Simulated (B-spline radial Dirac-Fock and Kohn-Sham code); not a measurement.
Neutral fermium. Method: Dirac partial waves in the static Dirac–Fock field with Furness–McCarthy exchange, no polarisation or absorption (computed with a B-spline radial atomic code).

Predict the main features of the following plot. Differential cross section for elastic electron scattering and the Sherman function against angle at 59.7 keV, computed at the marked angles.

At 59.7 keV the cross section is 884 bohr²/sr at 0°, 7.7 × 10⁻⁴ at 90° and 5.7 × 10⁻⁴ at 180°, without a marked minimum on this grid; among the marked angles the Sherman function is largest in size at 120° (−0.55); the integral is 1.43 bohr².

The result:

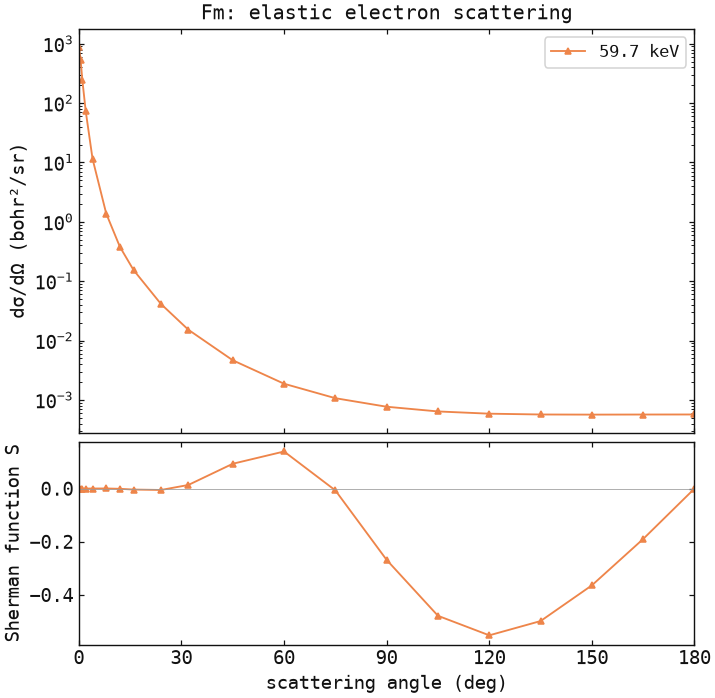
